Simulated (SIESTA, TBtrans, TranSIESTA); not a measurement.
**Transport through 7 atomic layers of AlP(001), P-terminated, between Al(100) leads (relaxed at zero bias, lead layers held)**

A study of how the conductance of 7 atomic layers of AlP(001), P-terminated, between Al(100) leads (relaxed at zero bias, lead layers held) changes with the level of theory. The current runs along the third cell vector; the first and last atoms are layers of the leads.

Calculated with SIESTA 5.4.2, TranSIESTA 5.4.2 and TBtrans 5.4.2; PBE, numerical atomic orbitals (DZP), PseudoDojo norm-conserving files converted to PSML; other levels are named step by step, in the first sound run; inputs show where later runs differ.

## 1. The structure

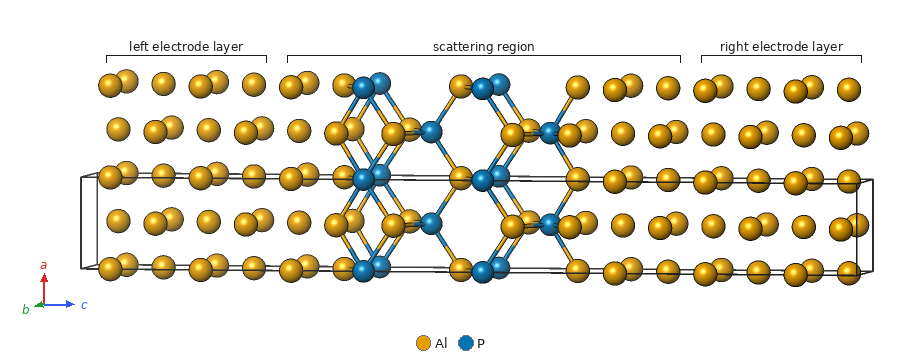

The starting structure, seen from the side, with the c axis across the page (aluminium orange, phosphorus blue). 2×1×1 cells are drawn. Some periodic images of atoms are drawn too.

The cell holds 33 atoms: 29 Al and 4 P. Its edges and angles: a = 4.040 Å, b = 4.040 Å, c = 34.671 Å, α = 90.0°, β = 90.0°, γ = 90.0°. Regions: left electrode layer, 8 atoms (8 Al); scattering region, 17 atoms (13 Al and 4 P); right electrode layer, 8 atoms (8 Al). The structure's axis is c.

## 2. Relaxing the channel

The cell was put together by a script, and a conductance hangs on how the channel binds, so the channel relaxes first, in a cell of fixed length. The input lists the atoms that are held; the electrode layers are among them, since they must match the electrode run.

File RELAX.fdf:

```
SystemLabel RELAX
NumberOfAtoms 33
NumberOfSpecies 2
%block ChemicalSpeciesLabel
  1 13 Al
  2 15 P
%endblock ChemicalSpeciesLabel
LatticeConstant 1.0 Ang
%block LatticeVectors
  4.040000 0.000000 0.000000
  0.000000 4.040000 0.000000
  0.000000 0.000000 34.671035
%endblock LatticeVectors
AtomicCoordinatesFormat Ang
%block AtomicCoordinatesAndAtomicSpecies
  0.000000 0.000000 1.010000 1
  2.020000 2.020000 1.010000 1
  2.020000 0.000000 3.030000 1
  0.000000 2.020000 3.030000 1
  0.000000 0.000000 5.050000 1
  2.020000 2.020000 5.050000 1
  2.020000 0.000000 7.070000 1
  0.000000 2.020000 7.070000 1
  0.000000 0.000000 9.090000 1
  2.020000 2.020000 9.090000 1
  2.020000 0.000000 11.110000 1
  0.000000 2.020000 11.110000 1
  0.000000 0.000000 12.330328 2
  2.020000 0.000000 13.662058 1
  2.020000 2.020000 14.993788 2
  0.000000 2.020000 16.325517 1
  0.000000 0.000000 17.657247 2
  2.020000 0.000000 18.988977 1
  2.020000 2.020000 20.320707 2
  2.020000 0.000000 21.541035 1
  0.000000 2.020000 21.541035 1
  0.000000 0.000000 23.561035 1
  2.020000 2.020000 23.561035 1
  2.020000 0.000000 25.581035 1
  0.000000 2.020000 25.581035 1
  0.000000 0.000000 27.601035 1
  2.020000 2.020000 27.601035 1
  2.020000 0.000000 29.621035 1
  0.000000 2.020000 29.621035 1
  0.000000 0.000000 31.641035 1
  2.020000 2.020000 31.641035 1
  2.020000 0.000000 33.661035 1
  0.000000 2.020000 33.661035 1
%endblock AtomicCoordinatesAndAtomicSpecies
XC.Functional GGA
XC.Authors PBE
PAO.BasisSize DZP
PAO.EnergyShift 0.01 Ry
PAO.SplitNorm 0.15
Mesh.Cutoff 250 Ry
ElectronicTemperature 800 K
Spin non-polarized
MaxSCFIterations 70
SCF.MustConverge true
SCF.DM.Tolerance 0.001
SCF.H.Tolerance 0.01 eV
SCF.Mixer.Method Pulay
SCF.Mixer.Weight 0.05
SCF.Mixer.History 10
WriteMullikenPop 1
%block kgrid.MonkhorstPack
  4 0 0 0.0
  0 4 0 0.0
  0 0 1 0.0
%endblock kgrid.MonkhorstPack
Diag.ParallelOverK true
MD.TypeOfRun Broyden
MD.Steps 16
MD.MaxForceTol 0.08 eV/Ang
MD.MaxDispl 0.15 Ang
Geometry.Must.Converge false
WriteForces true
WriteMDXmol true
%block Geometry.Constraints
  atom [1 -- 8]
  atom [26 -- 33]
%endblock Geometry.Constraints
```

Command:

```
$ OMP_NUM_THREADS=1 mpirun -n 4 siesta RELAX.fdf > relax.out
```

The log of the run:

```text
[set-up: chosen lines alone; mixer, timer, moment and ruler lines and repeats of a warning are left out throughout]
                           *  WELCOME TO SIESTA  *
reinit: Reading from file RELAX.fdf
reinit: System Label: RELAX
%block PAO.Basis                 # Define Basis set
# WARNING: This information might be incomplete!
Al                    2                    # Species label, number of l-shells
 n=3   0   2                         # n, l, Nzeta
   6.130      4.449
   1.000      1.000
 n=3   1   2 P   1                   # n, l, Nzeta, Polarization, NzetaPol
   7.969      5.883
   1.000      1.000
P                     2                    # Species label, number of l-shells
 n=3   0   2                         # n, l, Nzeta
   4.859      3.414
   1.000      1.000
 n=3   1   2 P   1                   # n, l, Nzeta, Polarization, NzetaPol
   6.081      4.321
   1.000      1.000
%endblock PAO.Basis
siesta: System type = bulk
initatomlists: Number of atoms, orbitals, and projectors:     33   429   594
redata: Spin configuration                          = none
redata: Mesh Cutoff                                 =   250.0000 Ry
redata: Max. number of SCF Iter                     =       70
Total number of electrons:   107.000000
siesta: k-grid: Number of k-points = 11
  [ 1 -- 8 ]
  [ 26 -- 33 ]
                        Begin Broyden opt. move =      0
Attempting to read DM from file... Failed...
InitMesh: MESH = 40 x 40 x 360 = 576000
InitMesh: Mesh cutoff (required, used) =   250.000   270.931 Ry
[...]
iscf     Eharris(eV)        E_KS(eV)     FreeEng(eV)     dDmax    Ef(eV) dHmax(eV)
   scf:    1    -2426.990677    -2557.180886    -2557.366419  1.794211 -4.590914 29.584808
   scf:    2    -1376.368797    -2231.952505    -2232.202663  0.151040 -4.337961121.453588
   scf:    3    -2520.519126    -2577.443624    -2577.634199  0.134691 -4.489320 10.523895
   scf:    4    -2580.738865    -2579.810549    -2580.005853  0.007440 -4.465326  2.570712
   scf:    5    -2579.686619    -2579.980821    -2580.181750  0.010073 -4.444051  2.594209
   scf:    6    -2579.631356    -2579.998749    -2580.197564  0.007230 -4.458799  2.126431
   scf:    7    -2580.045821    -2580.137019    -2580.339918  0.010631 -4.448429  1.341100
   scf:    8    -2579.910086    -2580.049164    -2580.254010  0.005262 -4.444297  2.431596
   scf:    9    -2579.423150    -2580.027570    -2580.229409  0.011707 -4.462648  2.653871
   scf:   10    -2580.134104    -2580.192938    -2580.397264  0.006755 -4.452566  0.415330
   scf:   11    -2580.197338    -2580.195421    -2580.399901  0.003007 -4.452763  0.416761
   scf:   12    -2580.202512    -2580.199660    -2580.404015  0.001138 -4.453786  0.193358
[... 147 or more further cycles, with the geometry moves between them ...]
   scf:    5    -1011.979991    -2441.259937    -2441.469278  0.315883 -4.409585 78.937499
   scf:    6    -2042.568208    -2477.630967    -2477.798683  0.161134 -4.623879 64.867794
   scf:    7    -2330.606399    -2540.362217    -2540.554416  0.104304 -4.425025 40.218005
   scf:    8    -2584.671358    -2565.334115    -2565.520578  0.018983 -4.450307 25.281140
   scf:    9    -2555.316965    -2578.111816    -2578.281476  0.037170 -4.528379 12.150955
   scf:   10    -2579.708228    -2581.696732    -2581.874498  0.015493 -4.501214  2.784822
   scf:   11    -2581.724405    -2581.712215    -2581.889836  0.001144 -4.503043  2.694897
   scf:   12    -2581.084686    -2581.431890    -2581.610474  0.002392 -4.500518  4.256196
   scf:   13    -2581.873518    -2581.890808    -2582.067364  0.004490 -4.509326  0.135829
   scf:   14    -2581.891491    -2581.891305    -2582.067978  0.000779 -4.509356  0.049902
   scf:   15    -2581.891304    -2581.891327    -2582.068015  0.000263 -4.509367  0.062640
   scf:   16    -2581.891356    -2581.891387    -2582.068133  0.000397 -4.509373  0.009945
SCF Convergence by DM+H criterion
max |DM_out - DM_in|         :     0.0003970829
max |H_out - H_in|      (eV) :     0.0099454104
SCF cycle converged after 16 iterations
[...]
siesta: E_KS(eV) =            -2581.8914
[...]
Max    0.058054    constrained
[...]
outcoor: Relaxed atomic coordinates (Ang):
[...]
siesta: Final energy (eV):
siesta:  Band Struct. =   -1003.989026
siesta:       Kinetic =     951.198818
siesta:       Hartree =     150.976868
siesta:         Edftu =       0.000000
siesta:       Eso     =       0.000000
siesta:    Ext. field =       0.000000
siesta:         Exch. =    -933.132743
siesta:         Corr. =    -148.468817
siesta:     Bulk bias =       0.000000
siesta:   Exch.-corr. =   -1081.601560
siesta:  Ion-electron =   -1154.116106
siesta:       Ion-ion =   -1448.349408
siesta:       Ekinion =       0.000000
siesta: D3 dispersion =       0.000000
siesta:         Total =   -2581.891387
siesta:         Fermi =      -4.509373
[...]
WARNING: BASIS_ENTHALPY and BASIS_HARRIS_ENTHALPY files are deprecated. They will be removed in future releases.
[...]
Job completed
Job completed
```

Wall time 14 min (4 MPI ranks of Arm Neoverse V2, shared host); peak memory 1.7 GiB.

Relaxation path:

| step | energy less that of the first step (eV) |
| --- | --- |
| 1 | 0.0000 |
| 2 | -0.7390 |
| 3 | -1.4918 |
| 4 | -1.5420 |
| 5 | -1.6320 |
| 6 | -1.6340 |
| 7 | -1.6551 |
| 8 | -1.6125 |
| 9 | -1.6703 |
| 10 | -1.6545 |

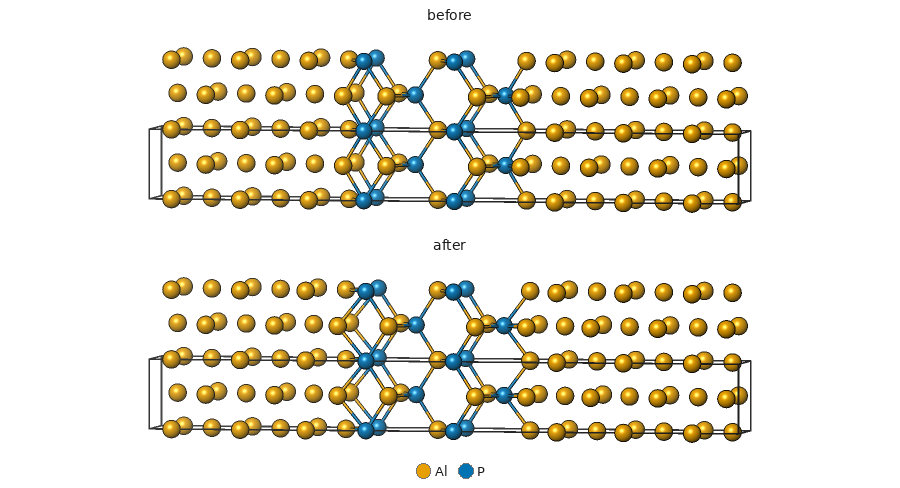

The structure before and after the relaxation, drawn at the same scale.

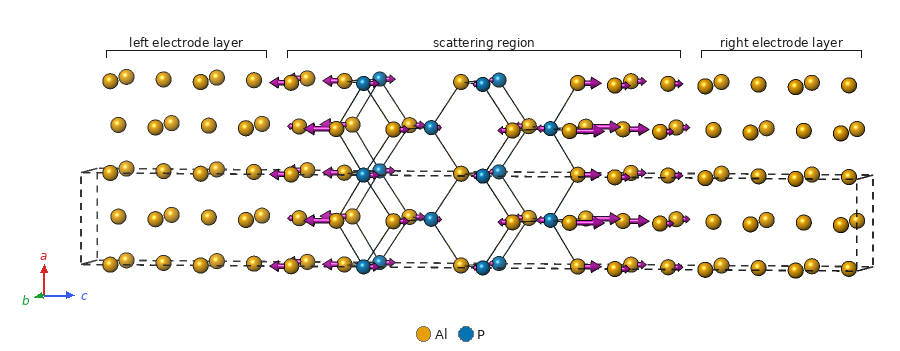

Displacements in the relaxation, exaggerated; the longest in the cell stands for 0.35 Å. 2×1×1 cells are drawn. Some periodic images of atoms are drawn too.

The atoms that moved most (Å):

| atom | dx | dy | dz | length |
| --- | --- | --- | --- | --- |
| Al20 | 0.000 | 0.000 | 0.346 | 0.346 |
| Al11 | 0.000 | 0.000 | -0.319 | 0.319 |
| Al23 | 0.000 | 0.000 | 0.245 | 0.245 |
| Al21 | 0.000 | 0.000 | 0.212 | 0.212 |
| Al12 | 0.000 | 0.000 | -0.190 | 0.190 |
| Al9 | 0.000 | 0.000 | -0.186 | 0.186 |
| P13 | 0.000 | 0.000 | 0.120 | 0.120 |
| Al14 | 0.000 | 0.000 | 0.116 | 0.116 |

The relaxed structure:

```cif
data_structure
_symmetry_space_group_name_H-M 'P 1'
_symmetry_Int_Tables_number 1
_cell_length_a 4.0400
_cell_length_b 4.0400
_cell_length_c 34.6710
_cell_angle_alpha 90.000
_cell_angle_beta 90.000
_cell_angle_gamma 90.000
_cell_volume 565.89
loop_
_atom_site_label
_atom_site_type_symbol
_atom_site_fract_x
_atom_site_fract_y
_atom_site_fract_z
_atom_site_occupancy
Al1 Al 0.00000 0.00000 0.02913 1
Al2 Al 0.50000 0.50000 0.02913 1
Al3 Al 0.50000 0.00000 0.08739 1
Al4 Al 0.00000 0.50000 0.08739 1
Al5 Al 0.00000 0.00000 0.14565 1
Al6 Al 0.50000 0.50000 0.14565 1
Al7 Al 0.50000 0.00000 0.20392 1
Al8 Al 0.00000 0.50000 0.20392 1
Al9 Al 0.00000 0.00000 0.25682 1
Al10 Al 0.50000 0.50000 0.26026 1
Al11 Al 0.50000 0.00000 0.31125 1
Al12 Al 0.00000 0.50000 0.31495 1
P13 P 0.00000 0.00000 0.35910 1
Al14 Al 0.50000 0.00000 0.39740 1
P15 P 0.50000 0.50000 0.43403 1
Al16 Al 0.00000 0.50000 0.47089 1
P17 P 0.00000 0.00000 0.50783 1
Al18 Al 0.50000 0.00000 0.54463 1
P19 P 0.50000 0.50000 0.58323 1
Al20 Al 0.50000 0.00000 0.63127 1
Al21 Al 0.00000 0.50000 0.62743 1
Al22 Al 0.00000 0.00000 0.68279 1
Al23 Al 0.50000 0.50000 0.68661 1
Al24 Al 0.50000 0.00000 0.74044 1
Al25 Al 0.00000 0.50000 0.74084 1
Al26 Al 0.00000 0.00000 0.79608 1
Al27 Al 0.50000 0.50000 0.79608 1
Al28 Al 0.50000 0.00000 0.85435 1
Al29 Al 0.00000 0.50000 0.85435 1
Al30 Al 0.00000 0.00000 0.91261 1
Al31 Al 0.50000 0.50000 0.91261 1
Al32 Al 0.50000 0.00000 0.97087 1
Al33 Al 0.00000 0.50000 0.97087 1
```

Numbers from this step:

```yaml
free_energy: -2582.0681 eV
fermi_energy: -4.509 eV
orbitals: 429
largest_force_component_on_a_free_atom: 0.05805 eV/Å
geometry_steps: 11
```

The path lists 10 of the run's 11 geometries; the energy of the last one is missing from the table. From the first geometry to the last the energy changes by -1.69 eV.

## 3. One principal layer of the lead

This step: PBE, numerical atomic orbitals (DZP), PseudoDojo norm-conserving files converted to PSML; periodic bulk run (SIESTA 5.4.2).

System of this step: principal layer of the lead. Symmetry: Fm-3m, No. 225, cubic system. The conventional cell has a = 4.040 Å, b = 4.040 Å, c = 4.040 Å, α = 90.00°, β = 90.00°, γ = 90.00°. Nearest to Al lie 12 Al at 2.86 Å.

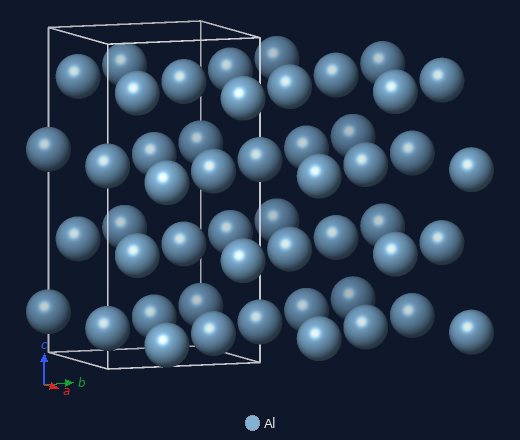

The cell of this step (aluminium light blue). 2×2×1 cells are drawn. Some periodic images of atoms are drawn too.

First the electrode alone: a periodic run of one principal layer, saved for the self-energies. Its Fermi level is the reference for all that follows.

File ELEC.fdf:

```
SystemLabel ELEC
NumberOfAtoms 8
NumberOfSpecies 2
%block ChemicalSpeciesLabel
  1 13 Al
  2 15 P
%endblock ChemicalSpeciesLabel
LatticeConstant 1.0 Ang
%block LatticeVectors
  4.040000 0.000000 0.000000
  0.000000 4.040000 0.000000
  0.000000 0.000000 8.080000
%endblock LatticeVectors
AtomicCoordinatesFormat Ang
%block AtomicCoordinatesAndAtomicSpecies
  0.000000 0.000000 1.010000 1
  2.020000 2.020000 1.010000 1
  2.020000 0.000000 3.030000 1
  0.000000 2.020000 3.030000 1
  0.000000 0.000000 5.050000 1
  2.020000 2.020000 5.050000 1
  2.020000 0.000000 7.070000 1
  0.000000 2.020000 7.070000 1
%endblock AtomicCoordinatesAndAtomicSpecies
XC.Functional GGA
XC.Authors PBE
PAO.BasisSize DZP
PAO.EnergyShift 0.01 Ry
PAO.SplitNorm 0.15
Mesh.Cutoff 250 Ry
ElectronicTemperature 300 K
Spin non-polarized
MaxSCFIterations 200
SCF.MustConverge true
SCF.DM.Tolerance 0.0001
SCF.H.Tolerance 0.001 eV
SCF.Mixer.Method Pulay
SCF.Mixer.Weight 0.05
SCF.Mixer.History 10
WriteMullikenPop 1
%block kgrid.MonkhorstPack
  6 0 0 0.0
  0 6 0 0.0
  0 0 12 0.0
%endblock kgrid.MonkhorstPack
Diag.ParallelOverK true
TS.HS.Save true
TS.DE.Save true
```

Command:

```
$ OMP_NUM_THREADS=1 mpirun -n 4 siesta ELEC.fdf > dzp.lead.out
```

The log of the run:

```text
[set-up: chosen lines alone; mixer, timer, moment and ruler lines and repeats of a warning are left out throughout]
                           *  WELCOME TO SIESTA  *
reinit: Reading from file ELEC.fdf
reinit: System Label: ELEC
%block PAO.Basis                 # Define Basis set
# WARNING: This information might be incomplete!
Al                    2                    # Species label, number of l-shells
 n=3   0   2                         # n, l, Nzeta
   6.130      4.449
   1.000      1.000
 n=3   1   2 P   1                   # n, l, Nzeta, Polarization, NzetaPol
   7.969      5.883
   1.000      1.000
P                     2                    # Species label, number of l-shells
 n=3   0   2                         # n, l, Nzeta
   4.859      3.414
   1.000      1.000
 n=3   1   2 P   1                   # n, l, Nzeta, Polarization, NzetaPol
   6.081      4.321
   1.000      1.000
%endblock PAO.Basis
siesta: System type = bulk
initatomlists: Number of atoms, orbitals, and projectors:      8   104   144
redata: Spin configuration                          = none
redata: Mesh Cutoff                                 =   250.0000 Ry
redata: Max. number of SCF Iter                     =      200
Total number of electrons:    24.000000
siesta: k-grid: Number of k-points = 240
Attempting to read DM from file... Failed...
InitMesh: MESH = 40 x 40 x 80 = 128000
InitMesh: Mesh cutoff (required, used) =   250.000   270.931 Ry
[...]
iscf     Eharris(eV)        E_KS(eV)     FreeEng(eV)     dDmax    Ef(eV) dHmax(eV)
   scf:    1     -481.147453     -503.927967     -503.934784  1.649032 -4.636095  0.067310
   scf:    2     -503.929776     -503.928872     -503.935675  0.001825 -4.638046  0.063763
   scf:    3     -503.944680     -503.936961     -503.943513  0.031350 -4.674438  0.000718
   scf:    4     -503.936961     -503.936961     -503.943513  0.000088 -4.674454  0.000393
SCF Convergence by DM+H criterion
max |DM_out - DM_in|         :     0.0000877021
max |H_out - H_in|      (eV) :     0.0003925627
SCF cycle converged after 4 iterations
[...]
siesta: E_KS(eV) =             -503.9370
[...]
Max    0.000000    constrained
[...]
siesta: Final energy (eV):
siesta:  Band Struct. =    -218.886643
siesta:       Kinetic =     184.733382
siesta:       Hartree =       0.758934
siesta:         Edftu =       0.000000
siesta:       Eso     =       0.000000
siesta:    Ext. field =       0.000000
siesta:         Exch. =    -201.165648
siesta:         Corr. =     -34.619771
siesta:     Bulk bias =       0.000000
siesta:   Exch.-corr. =    -235.785420
siesta:  Ion-electron =    -168.999287
siesta:       Ion-ion =    -284.644571
siesta:       Ekinion =       0.000000
siesta: D3 dispersion =       0.000000
siesta:         Total =    -503.936961
siesta:         Fermi =      -4.674454
[...]
WARNING: BASIS_ENTHALPY and BASIS_HARRIS_ENTHALPY files are deprecated. They will be removed in future releases.
[...]
Mulliken Atomic Populations:
Atom #   charge [q] valence [e]  Species
     1     0.000000    3.000000  Al
     2     0.000000    3.000000  Al
     3     0.000000    3.000000  Al
     4    -0.000000    3.000000  Al
     5     0.000000    3.000000  Al
     6    -0.000000    3.000000  Al
     7    -0.000000    3.000000  Al
     8    -0.000000    3.000000  Al
--------------------
 Total     0.000000
[...]
Job completed
Job completed
```

Run time: 13 s. Hardware: 4 MPI ranks; peak memory 0.82 GiB.

Numbers from this step:

| Quantity | Value |
| --- | --- |
| free energy | -503.9435 eV |
| Fermi energy | -4.674 eV |
| orbitals | 104 |
| largest coupling past the next principal layer | 0 eV |

SIESTA lists orbital radii in bohr. The longest on the lead's atoms, 7.97 bohr, is 4.22 Å, so two such orbitals overlap up to 8.43 Å; the nearest atoms of layers two apart are 10.30 Å apart. The projectors of the pseudopotentials let the Hamiltonian reach a little farther than the overlap.

The open system couples each principal layer to its neighbours alone. The stored Hamiltonian has no element past the next layer.

(Continued in part 2 of 4.)

[Logs are printed without paths, hosts, clocks, repeated set-up lines and the standing remarks that a program may print on its own settings, such as how far it seeks lower states.]

[Hosts, paths, dates, database ids (printed as entryN), source tags and the programs' standing remarks are cut or masked in the printed files.]

[The hand estimate by Mott's formula is printed only where it lies within 25 % of the full integral.]
